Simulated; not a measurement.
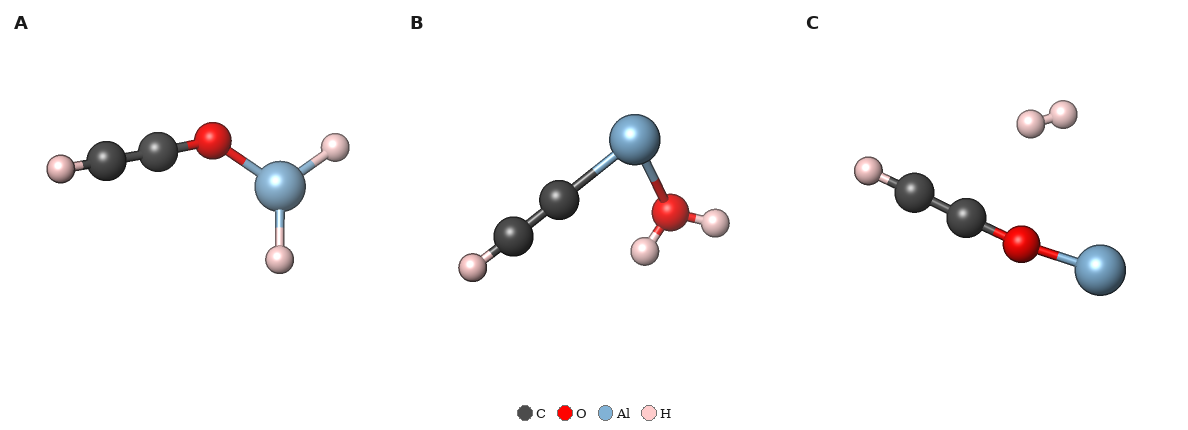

3 stationary structures of one formula. Geometries: PBE0-D4/def2-TZVP. Electronic energies: ωB97M-V/def2-TZVPP, without zero-point energy. No frequency run is at hand to confirm each as a minimum. Each is one conformer, not always the lowest.

Rank them by energy, lowest first.

Answer. A is lowest (Cs); B lies 0.388 eV above it (C1), C lies 0.578 eV above it (Cs).

Cost: 3 timed runs behind this (wB97M-V/def2-TZVPP; inputs of 7 atoms) took 9.5 to 13 s of wall time each, on 2 threads of Arm Neoverse V1. The hosts were shared, and the program was a development build.
